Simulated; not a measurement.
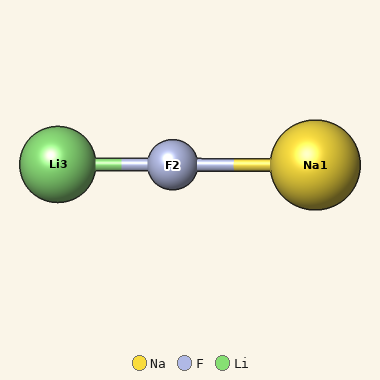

The system is Na + FLi, spin multiplicity 2; the picture shows the reference structure. Coordinates scanned: (1) distance Na1–F2; (2) distance F2–Li3. Nothing is relaxed (the angle Na1–F2–Li3 is fixed at 180 degrees). Grid: 17 × 17 points. Energies are in kJ/mol, from Na far from the relaxed FLi (each part in its own basis). The D4 coefficients can switch as the alkali atoms part, which puts small steps into the map. These are results of UKS PBE0-D4/def2-SVPD, not measurements.

Its coordinates:

| atom | x (Å) | y (Å) | z (Å) |
| --- | --- | --- | --- |
| Na | -2.0350 | 0.0000 | 0.0000 |
| F | 0.0000 | 0.0000 | 0.0000 |
| Li | 1.6380 | 0.0000 | 0.0000 |

Range: distance Na1–F2 from 1.808 to 3.808 Å; distance F2–Li3 from 1.504 to 3.504 Å.

Q: What landscape does the calculation give?

A: The lowest grid point is at distance Na1–F2 = 2.035 Å, distance F2–Li3 = 1.638 Å, −84 kJ/mol from Na far from the relaxed FLi (each part in its own basis). The highest grid point, distance Na1–F2 = 3.808 Å, distance F2–Li3 = 3.504 Å, lies 362 kJ/mol above the lowest.

```
distance F2–Li3 ↓, distance Na1–F2 →  1.862  2.035  2.249  2.491  2.755  3.037  3.335  3.647
                               3.504     83     82    107    143    180    215    244    269
                               3.185     72     70     93    127    160    193    220    242
                               2.880     56     53     73    104    134    164    188    208
                               2.590     34     28     46     73    100    126    149    166
                               2.316      6     −2     12     37     61     84    102    117
                               2.063    −27    −37    −26     −4     17     36     51     62
                               1.834    −57    −69    −60    −42    −25     −9      3     12
                               1.638    −70    −84    −77    −62    −48    −35    −25    −17
                               1.504    −56    −72    −67    −54    −42    −30    −21    −14
```

The table holds every second grid line.

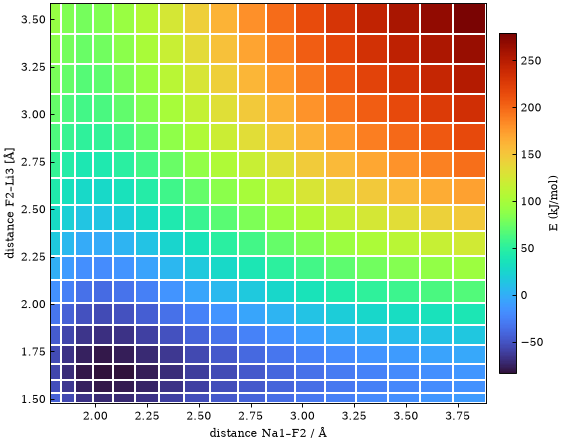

Drawn: one coloured cell a grid point.

Time for the 289 points that were run: 30 min on 1 thread of Arm Neoverse V1 (shared host).
